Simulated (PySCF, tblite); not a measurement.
# C2H4S: deprotonation

Aim: compute the deprotonation of C2H4S (`CC=S`).

Programs: tblite 0.8.0 and PySCF 2.14.0, with routines of our own; each step states its level. All values are computed. Atoms count from 0.

## (1) The starting structure

7 atoms, charge 0, multiplicity 1; geometry from: start built from the parent or by distance geometry.

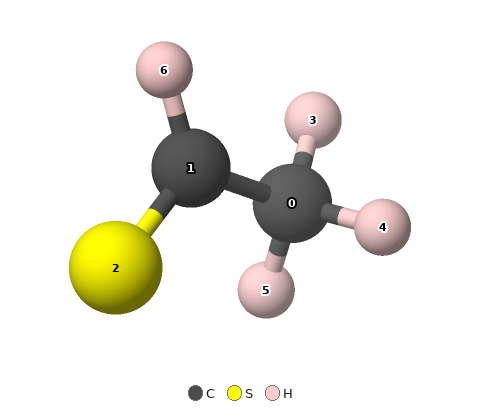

The starting geometry (carbon dark grey, sulfur yellow, hydrogen pink).

## (2) Optimising the geometry with GFN2-xTB

Job settings and geometry (Å):

```
{"job": {"kind": "relax", "xc": "GFN2-xTB", "basis": "xTB"}, "charge": 0, "multiplicity": 1}
C     -0.648600    -0.050700     0.113000
C      0.794400     0.180100    -0.142600
S      1.708100    -0.965300    -0.359200
H     -1.093900     0.857000     0.620000
H     -1.218900    -0.203100    -0.821600
H     -0.783300    -0.977500     0.665200
H      1.248900     1.169300    -0.129000
```

Run with:

```bash
$ OMP_NUM_THREADS=1 python redox_run.py task.json out
```

The driver reads the jobs from task.json and runs them one after another.

Log:

```text
step      E/eV     max force
  0    -258.59849    9.036
  1    -258.94180    4.582
  2    -259.13964    1.987
  3    -259.18541    0.872
  4    -259.19801    0.510
  5    -259.22218    0.184
  6    -259.22463    0.161
  7    -259.22765    0.148
  8    -259.23058    0.162
  9    -259.23292    0.135
 10    -259.23405    0.112
 11    -259.23473    0.094
 12    -259.23536    0.080
 13    -259.23589    0.061
 14    -259.23624    0.052
 15    -259.23644    0.040
 16    -259.23661    0.041
 17    -259.23688    0.058
 18    -259.23743    0.093
 19    -259.23876    0.141
 20    -259.24266    0.257
 21    -259.22856    1.085
 22    -259.24626    0.189
 23    -259.24871    0.174
 24    -259.22990    0.964
 25    -259.25265    0.107
 26    -259.25483    0.096
 27    -259.25469    0.410
 28    -259.25881    0.147
 29    -259.25992    0.152
 30    -259.26271    0.150
 31    -259.26357    0.090
 32    -259.26438    0.069
 33    -259.26491    0.061
 34    -259.26558    0.049
 35    -259.26577    0.045
 36    -259.26587    0.030
 37    -259.26596    0.028
 38    -259.26602    0.023
 39    -259.26605    0.013
 40    -259.26606    0.011
 41    -259.26607    0.013
 42    -259.26607    0.012
 43    -259.26608    0.007
```

The steps of the relaxation: (not every step is listed)

```tsv
step	energy from step 0 (eV)	largest force (eV/Å)
0	0.0000	9.0362
1	-0.3433	4.5823
2	-0.5411	1.9873
3	-0.5869	0.8719
4	-0.5995	0.5103
5	-0.6237	0.1843
6	-0.6261	0.1610
7	-0.6292	0.1481
8	-0.6321	0.1624
11	-0.6362	0.0944
14	-0.6377	0.0521
17	-0.6384	0.0583
20	-0.6442	0.2566
23	-0.6502	0.1743
26	-0.6563	0.0957
29	-0.6614	0.1517
32	-0.6659	0.0693
35	-0.6673	0.0455
38	-0.6675	0.0228
39	-0.6676	0.0135
40	-0.6676	0.0108
41	-0.6676	0.0127
42	-0.6676	0.0122
43	-0.6676	0.0067
```

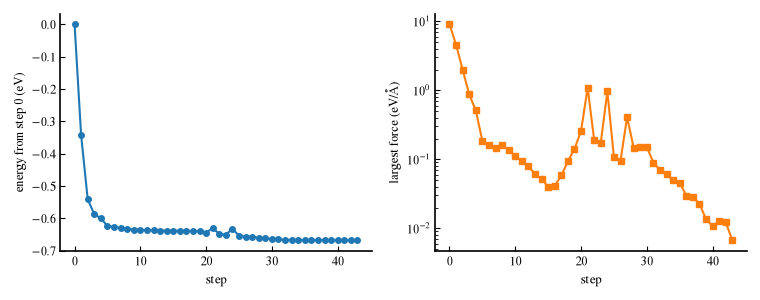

Energy and largest force along the relaxation.

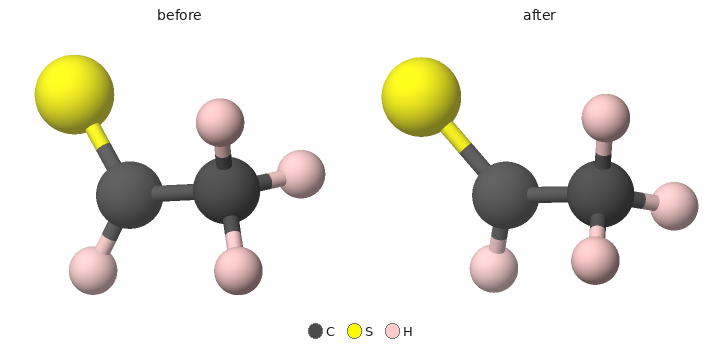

Before and after, at one scale.

Close pairs (by a distance rule), those that changed most:

```tsv
bond	before (Å)	after (Å)	change (Å)
C1–S2	1.481	1.614	+0.133
C0–H3	1.131	1.091	-0.040
C0–H4	1.105	1.091	-0.014
C0–C1	1.484	1.479	-0.005
C1–H6	1.089	1.087	-0.002
C0–H5	1.087	1.087	-0.000
```

The final coordinates are the input of the step that follows.

## (3) Harmonic vibrations with GFN2-xTB

Job settings and geometry (Å):

```
{"job": {"kind": "ir", "xc": "GFN2-xTB", "basis": "xTB"}, "charge": 0, "multiplicity": 1}
C     -0.659438    -0.045252     0.115789
C      0.776530     0.146902    -0.179867
S      1.908360    -0.992264    -0.014095
H     -0.980709     0.670767     0.873874
H     -1.249761     0.152789    -0.780246
H     -0.854560    -1.056270     0.463958
H      1.066246     1.133138    -0.533569
```

Log:

```text
mode    cm-1     km/mol
  1     139.5      0.49
  2     370.4      2.66
  3     713.7      4.71
  4     882.4     12.47
  5     980.8      8.72
  6    1076.3      6.28
  7    1180.9     23.06
  8    1321.3     92.44
  9    1375.2     38.89
 10    1444.6      7.95
 11    1457.8      6.19
 12    2970.9     20.41
 13    2980.6      4.71
 14    2998.4      3.18
 15    3052.9     14.13
ZPE 137.246  H(298)-E 150.527  G(298)-E 68.636 kJ/mol  S 274.67 J/(mol K)
```

Which atoms move in the most intense modes:

```tsv
cm⁻¹	km/mol	atoms
882	12.5	C0 25 %, S2 19 %, C1 18 %, H3 15 %
981	8.7	H4 27 %, H3 26 %, C1 18 %, C0 17 %
1181	23.1	H6 41 %, C1 29 %, C0 16 %
1321	92.4	C1 43 %, H6 36 %
1375	38.9	H4 30 %, H3 30 %, C0 19 %, H5 19 %
1445	8.0	H5 54 %, H4 20 %, H3 20 %
2971	20.4	H6 92 %
3053	14.1	H5 92 %
```

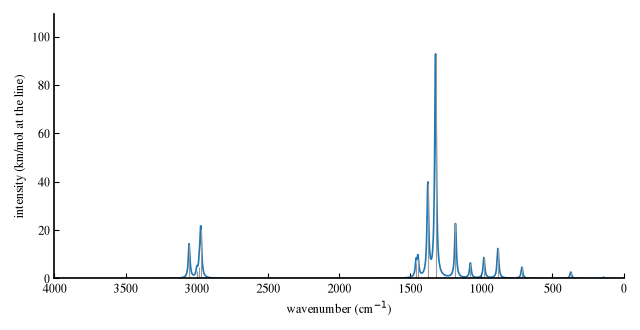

The infrared spectrum from these modes, unscaled. Lines are broadened to a width of 14 cm⁻¹ (Lorentzian).

## (4) Optimising the geometry at PBE0-D3(BJ)/ma-def2-SVP

Settings changed since step 3:

```diff
@@ -1,2 +1,2 @@
-{"job": {"kind": "ir", "xc": "GFN2-xTB", "basis": "xTB"}, "charge": 0, "multiplicity": 1}
+{"job": {"xc": "PBE0", "basis": "ma-def2-SVP", "d3": "d3bj", "grid": 1, "kind": "geom"}, "charge": 0, "multiplicity": 1}
 C     -0.659438    -0.045252     0.115789
```

Log:

```text
step   0  E = -476.37390870  max force = 0.010144
step   1  E = -476.37457113  max force = 0.003059
step   2  E = -476.37458640  max force = 0.000134
step   3  E = -476.37458705  max force = 0.000146
optimisation converged
```

Run time: 5.2 s. Hardware: 1 thread of Arm Neoverse V1, shared host.

Relaxation path:

```tsv
step	energy from step 0 (eV)	largest force component (eV/Å)
0	0.0000	0.5216
1	-0.0180	0.1573
2	-0.0184	0.0069
3	-0.0185	0.0075
```

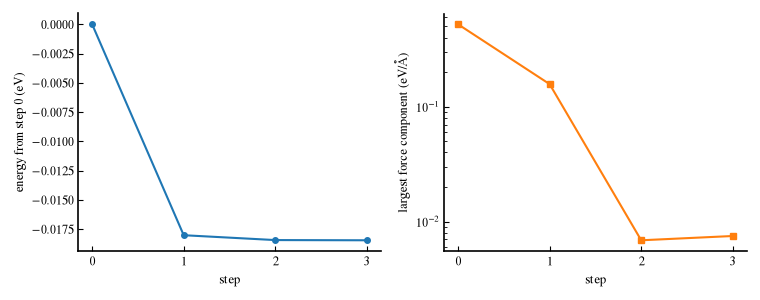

Energy and largest force along the relaxation.

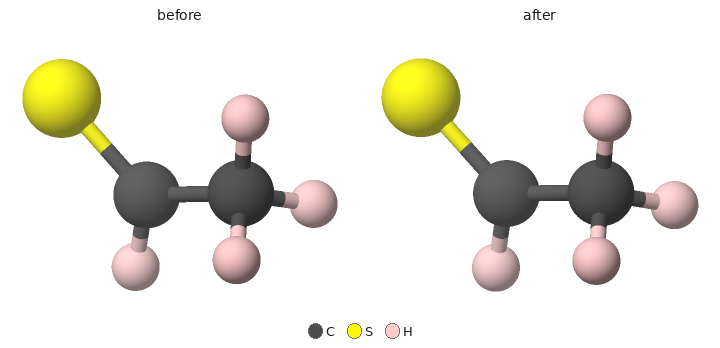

The geometry before (left) and after (right).

Distances of close pairs at the start and the end, largest changes first:

```tsv
bond	before (Å)	after (Å)	change (Å)
C1–H6	1.087	1.104	+0.017
C0–H4	1.091	1.104	+0.013
C0–H3	1.091	1.104	+0.013
C0–H5	1.087	1.098	+0.011
C0–C1	1.479	1.485	+0.006
C1–S2	1.614	1.618	+0.004
```

The end geometry stands in the next job.

```tsv
at the end point	value
point group (found at 0.08 Å tolerance)	Cs
rotational constants (GHz, main isotopes)	49.217, 5.734, 5.304
dipole moment (D)	2.67
```

## (5) Harmonic vibrations (C2H4S): PBE0-D3(BJ)/ma-def2-SVP

Job settings and geometry (Å):

```
{"job": {"xc": "PBE0", "basis": "ma-def2-SVP", "d3": "d3bj", "grid": 2, "kind": "hessian"}, "charge": 0, "multiplicity": 1}
C     -0.659746    -0.051860     0.122170
C      0.783003     0.130800    -0.177437
S      1.940790    -0.992705    -0.051996
H     -0.978807     0.680777     0.883902
H     -1.256272     0.169079    -0.780455
H     -0.882963    -1.068663     0.470457
H      1.060645     1.142272    -0.520970
```

Log:

```text
coarse grid: 6280 points
cycle   1  E = -476.3041632425  dE =  1.568e-01  |g| = 2.611e-01  |ddm| = 2.768e+00
cycle   2  E = -476.2698421209  dE =  3.432e-02  |g| = 4.433e-01  |ddm| = 9.118e-01
cycle   3  E = -476.3254603630  dE = -5.562e-02  |g| = 8.513e-02  |ddm| = 5.945e-01
cycle   4  E = -476.3273784542  dE = -1.918e-03  |g| = 2.039e-02  |ddm| = 9.949e-02
cycle   5  E = -476.3274964665  dE = -1.180e-04  |g| = 3.856e-03  |ddm| = 3.530e-02
cycle   6  E = -476.3275009266  dE = -4.460e-06  |g| = 7.882e-04  |ddm| = 8.845e-03
final grid: 55656 points
cycle   7  E = -476.3745743041  dE =  1.149e-06  |g| = 8.795e-03  |ddm| = 3.028e-02
cycle   8  E = -476.3745088628  dE =  6.544e-05  |g| = 1.716e-02  |ddm| = 2.844e-02
cycle   9  E = -476.3745957822  dE = -8.692e-05  |g| = 1.473e-03  |ddm| = 2.065e-02
cycle  10  E = -476.3745963673  dE = -5.851e-07  |g| = 1.248e-04  |ddm| = 1.691e-03
cycle  11  E = -476.3745963722  dE = -4.881e-09  |g| = 2.375e-05  |ddm| = 2.385e-04
cycle  12  E = -476.3745963723  dE = -1.680e-10  |g| = 7.221e-06  |ddm| = 4.841e-05
cycle  13  E = -476.3745963723  dE = -1.160e-11  |g| = 1.632e-06  |ddm| = 1.321e-05
converged SCF energy = -476.3745963723

mode    cm-1
  1     164.7
  2     397.8
  3     765.1
  4     847.9
  5    1027.4
  6    1078.8
  7    1186.5
  8    1355.4
  9    1375.8
 10    1437.4
 11    1459.9
 12    3038.2
 13    3103.1
 14    3116.1
 15    3185.8
ZPE 140.800  H(298)-E 153.845  G(298)-E 72.463 kJ/mol  S 272.96 J/(mol K)
```

Wall time 32 s (1 thread of Arm Neoverse V1, shared host); peak memory 1.1 GiB.

Zero-point energy 140.80 kJ/mol (xTB gave 137.25).

## (6) Single point (C₂H₄S): wB97X-D3(BJ)/ma-def2-TZVP

Geometry: PBE0-D3(BJ)/ma-def2-SVP.

Settings changed since step 5:

```diff
@@ -1,2 +1,2 @@
-{"job": {"xc": "PBE0", "basis": "ma-def2-SVP", "d3": "d3bj", "grid": 2, "kind": "hessian"}, "charge": 0, "multiplicity": 1}
+{"job": {"kind": "sp", "xc": "wB97X", "basis": "ma-def2-TZVP", "d3": "d3bj", "grid": 2}, "charge": 0, "multiplicity": 1}
 C     -0.659746    -0.051860     0.122170
```

Log:

```text
coarse grid: 6280 points
cycle   1  E = -476.8252236837  dE =  2.502e-01  |g| = 3.969e-01  |ddm| = 1.797e+00
cycle   2  E = -476.8175877191  dE =  7.636e-03  |g| = 5.173e-01  |ddm| = 7.732e-01
cycle   3  E = -476.8812710276  dE = -6.368e-02  |g| = 3.731e-02  |ddm| = 3.551e-01
cycle   4  E = -476.8818672700  dE = -5.962e-04  |g| = 1.406e-02  |ddm| = 8.447e-02
cycle   5  E = -476.8819799261  dE = -1.127e-04  |g| = 5.828e-03  |ddm| = 3.533e-02
cycle   6  E = -476.8819998680  dE = -1.994e-05  |g| = 2.410e-03  |ddm| = 1.787e-02
cycle   7  E = -476.8820041012  dE = -4.233e-06  |g| = 6.983e-04  |ddm| = 1.028e-02
final grid: 55656 points
cycle   8  E = -476.8791436371  dE = -1.990e-05  |g| = 2.958e-03  |ddm| = 2.105e-02
cycle   9  E = -476.8791434133  dE =  2.237e-07  |g| = 3.269e-03  |ddm| = 3.837e-03
cycle  10  E = -476.8791458818  dE = -2.468e-06  |g| = 1.974e-04  |ddm| = 2.241e-03
cycle  11  E = -476.8791459006  dE = -1.876e-08  |g| = 1.387e-04  |ddm| = 3.721e-04
cycle  12  E = -476.8791459066  dE = -6.053e-09  |g| = 3.736e-05  |ddm| = 1.576e-04
converged SCF energy = -476.8791459066
```

Run time: 4.1 s. Hardware: 1 thread of Arm Neoverse V1, shared host; peak memory 0.54 GiB.

The fields below are evaluated on a grid from the run's orbitals.

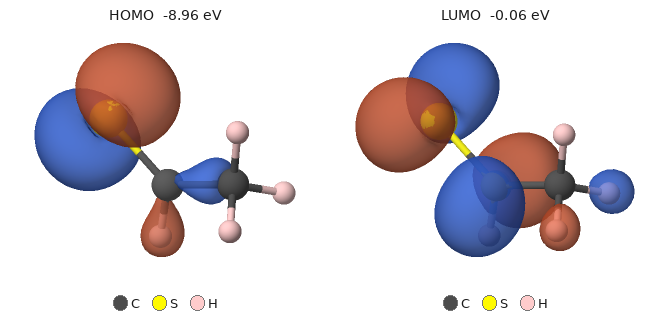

Frontier orbitals at wB97X/ma-def2-TZVP; each surface holds 70 % of the orbital's density, blue and red mark the sign.

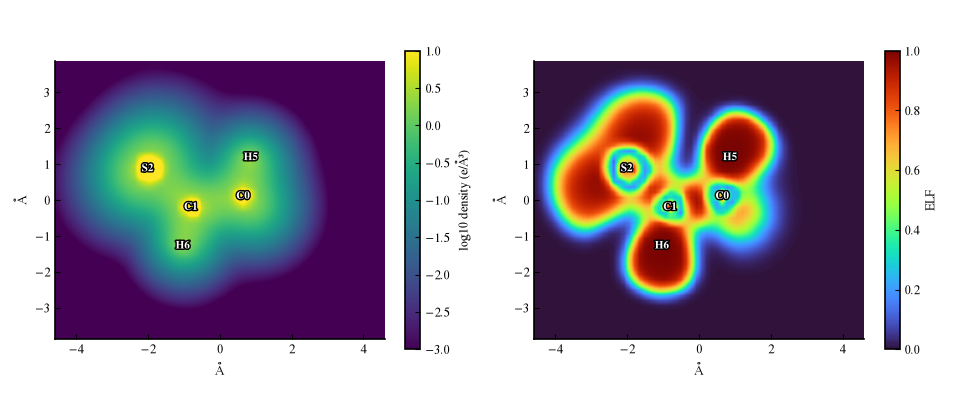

Density (left) and ELF (right) in a plane through or near 5 of the atoms.

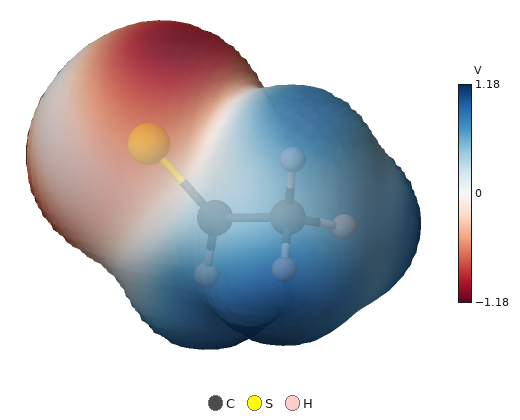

The potential that a unit positive charge feels on the 0.002 e/bohr³ surface, from -1.07 V near S2 to 1.18 V near H6.

## (7) Relaxing the molecule with GFN2-xTB

This step treats C₂H₃S−, `C=C[S-]`.

Job settings and geometry (Å):

```
{"job": {"kind": "relax", "xc": "GFN2-xTB", "basis": "xTB"}, "charge": -1, "multiplicity": 1}
C     -0.643500    -0.058000     0.116900
C      0.772300     0.139500    -0.200500
S      1.958200    -1.000300    -0.048800
H     -1.258800     0.183700    -0.801100
H     -0.886200    -1.072500     0.481800
H      1.049600     1.140500    -0.529700
```

Log:

```text
step      E/eV     max force
  0    -250.25125    3.970
  1    -250.52565    1.831
  2    -250.62621    1.238
  3    -250.78336    1.414
  4    -250.92984    1.082
  5    -250.98600    1.109
  6    -251.02202    0.656
  7    -251.05678    0.642
  8    -251.10110    0.600
  9    -251.12392    0.593
 10    -251.14419    0.377
 11    -251.15168    0.318
 12    -251.15535    0.255
 13    -251.15910    0.176
 14    -251.16026    0.073
 15    -251.16052    0.051
 16    -251.16063    0.034
 17    -251.16069    0.016
 18    -251.16070    0.009
```

Step by step:

```tsv
step	energy from step 0 (eV)	largest force (eV/Å)
0	0.0000	3.9699
1	-0.2744	1.8315
2	-0.3750	1.2382
3	-0.5321	1.4137
4	-0.6786	1.0824
5	-0.7347	1.1091
6	-0.7708	0.6562
7	-0.8055	0.6425
8	-0.8499	0.6002
9	-0.8727	0.5927
10	-0.8929	0.3769
11	-0.9004	0.3184
12	-0.9041	0.2553
13	-0.9078	0.1764
14	-0.9090	0.0732
15	-0.9093	0.0511
16	-0.9094	0.0339
17	-0.9094	0.0156
18	-0.9094	0.0092
```

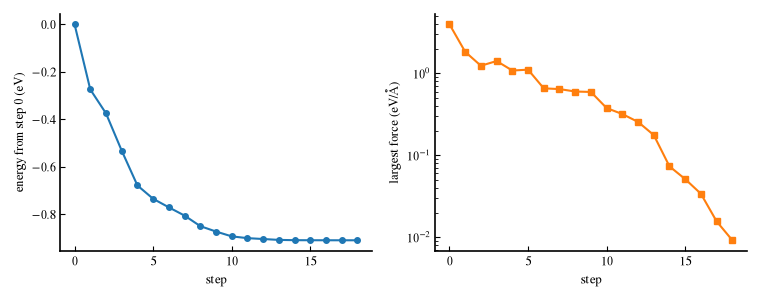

Energy and largest force along the relaxation.

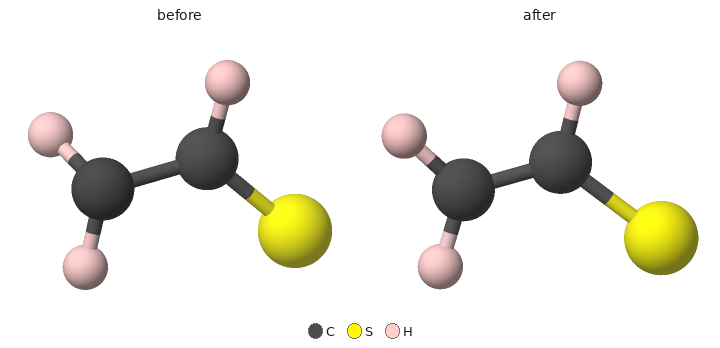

The geometry before (left) and after (right).

Close pairs (by a distance rule), those that changed most:

```tsv
bond	before (Å)	after (Å)	change (Å)
C0–C1	1.464	1.340	-0.125
C1–S2	1.652	1.705	+0.053
C0–H3	1.131	1.084	-0.047
C0–H4	1.105	1.079	-0.026
C1–H5	1.090	1.095	+0.005
```

The next job starts from the end point, and lists it.

## (8) Harmonic vibrations with GFN2-xTB

Job settings and geometry (Å):

```
{"job": {"kind": "ir", "xc": "GFN2-xTB", "basis": "xTB"}, "charge": -1, "multiplicity": 1}
C     -0.567456    -0.213573    -0.115840
C      0.732979     0.077702    -0.252682
S      2.055674    -0.894655     0.208929
H     -1.342830     0.470808    -0.440009
H     -0.893962    -1.142830     0.324533
H      1.007296     1.035453    -0.706311
```

Log:

```text
mode    cm-1     km/mol
  1     369.8      2.33
  2     563.7      5.33
  3     692.9     18.72
  4     784.8     16.40
  5     952.5      1.34
  6    1036.2      4.96
  7    1287.7     18.17
  8    1399.0     82.61
  9    1602.9    151.52
 10    2858.6    149.00
 11    2996.0    186.04
 12    3077.1     92.34
ZPE 105.399  H(298)-E 117.463  G(298)-E 38.739 kJ/mol  S 264.04 J/(mol K)
```

The strongest bands and the atoms that carry them (share of the mass-weighted mode):

```tsv
cm⁻¹	km/mol	atoms
693	18.7	H3 52 %, C0 23 %, H4 19 %
785	16.4	C1 34 %, S2 31 %, H3 16 %, C0 13 %
1288	18.2	H5 75 %, C0 10 %
1399	82.6	H3 45 %, H4 37 %, C1 17 %
1603	151.5	C0 44 %, C1 42 %
2859	149.0	H5 92 %
2996	186.0	H3 92 %
3077	92.3	H4 92 %
```

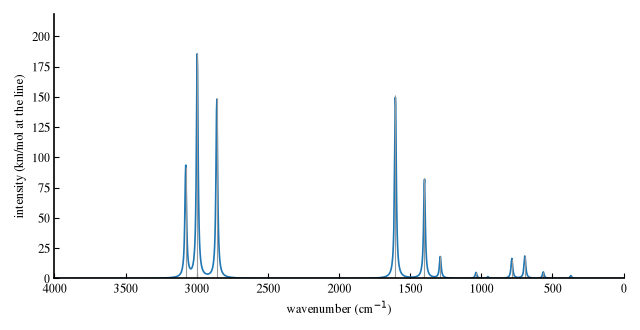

The infrared spectrum from these modes, unscaled. Lines are broadened to a width of 14 cm⁻¹ (Lorentzian).

## (9) Geometry optimisation at PBE0-D3(BJ)/ma-def2-SVP

This step treats C₂H₃S−, `C=C[S-]`.

Settings changed since step 8:

```diff
@@ -1,2 +1,2 @@
-{"job": {"kind": "ir", "xc": "GFN2-xTB", "basis": "xTB"}, "charge": -1, "multiplicity": 1}
+{"job": {"xc": "PBE0", "basis": "ma-def2-SVP", "d3": "d3bj", "grid": 1, "kind": "geom"}, "charge": -1, "multiplicity": 1}
 C     -0.567456    -0.213573    -0.115840
```

Log:

```text
step   0  E = -475.81383264  max force = 0.015383
step   1  E = -475.81542952  max force = 0.001627
step   2  E = -475.81543651  max force = 0.000206
optimisation converged
```

Wall time 3.1 s (1 thread of Arm Neoverse V1, shared host).

Along the way:

```tsv
step	energy from step 0 (eV)	largest force component (eV/Å)
0	0.0000	0.7910
1	-0.0435	0.0837
2	-0.0436	0.0106
```

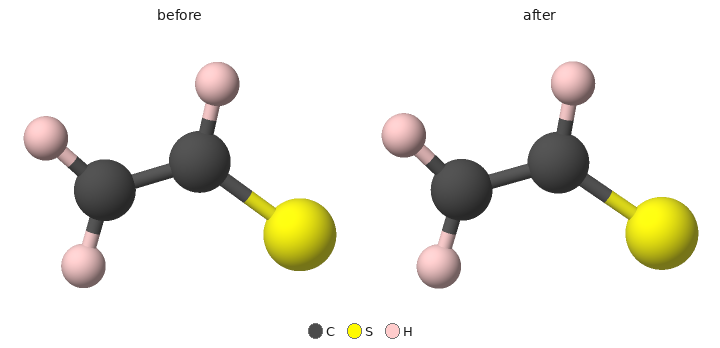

Before and after, at one scale.

Distances of close pairs at the start and the end, largest changes first:

```tsv
bond	before (Å)	after (Å)	change (Å)
C1–S2	1.705	1.728	+0.023
C0–C1	1.340	1.359	+0.020
C0–H4	1.079	1.096	+0.017
C0–H3	1.084	1.097	+0.013
C1–H5	1.095	1.105	+0.011
```

The end geometry stands in the next job.

```tsv
at the end point	value
point group (found at 0.08 Å tolerance)	Cs
rotational constants (GHz, main isotopes)	63.595, 5.820, 5.332
```

## (10) Harmonic vibrations (C₂H₃S−, C=C[S-], multiplicity 1): PBE0-D3(BJ)/ma-def2-SVP

Job settings and geometry (Å):

```
{"job": {"xc": "PBE0", "basis": "ma-def2-SVP", "d3": "d3bj", "grid": 2, "kind": "hessian"}, "charge": -1, "multiplicity": 1}
C     -0.581571    -0.214977    -0.113059
C      0.743377     0.059139    -0.245140
S      2.114556    -0.894245     0.198806
H     -1.339964     0.503140    -0.449238
H     -0.926649    -1.155704     0.330568
H      0.978891     1.036150    -0.705392
```

Log:

```text
coarse grid: 5656 points
cycle   1  E = -475.7039432076  dE =  9.668e-02  |g| = 3.894e-01  |ddm| = 2.741e+00
cycle   2  E = -475.6885117100  dE =  1.543e-02  |g| = 4.714e-01  |ddm| = 9.645e+00
cycle   3  E = -475.7665443808  dE = -7.803e-02  |g| = 6.541e-02  |ddm| = 8.034e+00
cycle   4  E = -475.7673743032  dE = -8.299e-04  |g| = 3.723e-02  |ddm| = 1.912e-01
cycle   5  E = -475.7677893618  dE = -4.151e-04  |g| = 3.520e-03  |ddm| = 2.038e-01
cycle   6  E = -475.7677928842  dE = -3.522e-06  |g| = 1.042e-03  |ddm| = 1.165e-02
final grid: 50280 points
cycle   7  E = -475.8154386523  dE = -4.188e-06  |g| = 5.828e-03  |ddm| = 5.574e-02
cycle   8  E = -475.8154207279  dE =  1.792e-05  |g| = 9.410e-03  |ddm| = 4.087e-02
cycle   9  E = -475.8154485743  dE = -2.785e-05  |g| = 5.728e-04  |ddm| = 2.901e-02
cycle  10  E = -475.8154486743  dE = -1.001e-07  |g| = 1.963e-04  |ddm| = 1.353e-03
cycle  11  E = -475.8154486845  dE = -1.020e-08  |g| = 3.480e-05  |ddm| = 4.739e-04
cycle  12  E = -475.8154486849  dE = -3.531e-10  |g| = 8.047e-06  |ddm| = 1.305e-04
cycle  13  E = -475.8154486849  dE = -2.046e-11  |g| = 2.662e-06  |ddm| = 6.725e-05
converged SCF energy = -475.8154486849

mode    cm-1
  1     398.5
  2     601.0
  3     742.9
  4     758.1
  5     968.2
  6    1031.1
  7    1273.4
  8    1363.6
  9    1580.9
 10    3049.0
 11    3118.6
 12    3217.9
ZPE 108.281  H(298)-E 120.185  G(298)-E 41.649 kJ/mol  S 263.41 J/(mol K)
```

Run time: 24 s. Hardware: 1 thread of Arm Neoverse V1, shared host; peak memory 0.95 GiB.

Zero-point energy 108.28 kJ/mol (xTB gave 105.40).

[end of part 1 of 2]
